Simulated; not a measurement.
Consider ZrS2 (1T sheet).

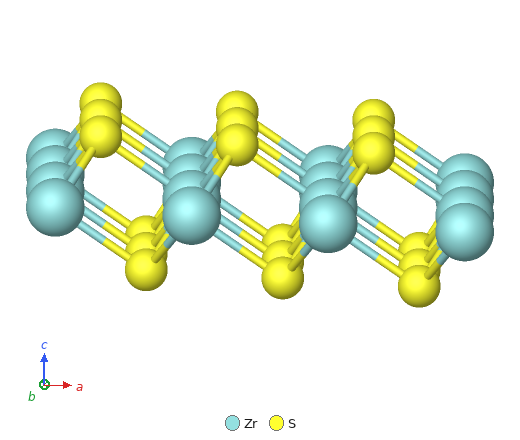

The structure (zirconium light teal, sulfur yellow). 3×3×1 cells are drawn. Some periodic images of atoms are drawn too.

The cell holds 3 atoms: 1 Zr and 2 S. Its edges and angles: a = 3.635 Å, b = 3.635 Å, c = 29.617 Å, α = 90.0°, β = 90.0°, γ = 120.0°. Vacuum lies along c.

```
Zr S
1.0
     0.00000    2.57011    2.57011
     2.57011   -2.57011    0.00000
    17.09949   17.09949  -17.09949
Zr S
1 2
Direct
  0.00000 0.00000 0.31922
  0.33333 0.66667 0.36808
  0.66667 0.33333 0.27035
```

The structure was relaxed with PBEsol. The structure was generated from a model, not taken from a measurement. The runs that relaxed it are not among those shown. The program's search for lower electronic states was switched off, so nothing shows that the state found is the lowest. PAW set soft_2, made with PBE.

A constrained-RPA run (non-magnetic PBEsol; Zr t2g + anion p, bands v6 to c3, 6×6×1 mesh, medium accuracy) builds 9 functions on bands 8.2 eV wide, with 12.0 electrons in the window. The bare on-site interaction is 11.2 eV and the bare J 0.44 eV.

Estimate U, U′ and J.

On the Zr t2g shell, U = 4.95 eV (44 % of the bare value), U′ = 4.26 eV, J = 0.33 eV.

The parent state is non-magnetic and the interaction static (zero frequency); U depends on the window and the orbitals, so it belongs to this model alone. A window that holds the anion p bands defines a model with explicit ligands; its U belongs to that model and is not the U of DFT+U.

The run (SCF and constrained RPA, PBEsol, ZrS2, 3 atoms, k-mesh 6×6×1, cutoff 420 eV, screening k-mesh 6×6×1) took 4.2 min on 4 threads of Arm Neoverse V2, shared host.

[Paths, hosts, dates, memory and timing lines, banners, echoed tables and standing remarks are left out of the program output.]

[Logs are printed without paths, hosts, clocks, repeated set-up lines and the standing remarks that a program may print on its own settings, such as how far it seeks lower states.]

[Runs of the session that timed out or met a known fault of the program may be left out.]

[Hosts, paths, dates, database ids (printed as entryN), source tags and the programs' standing remarks are cut or masked in the printed files.]
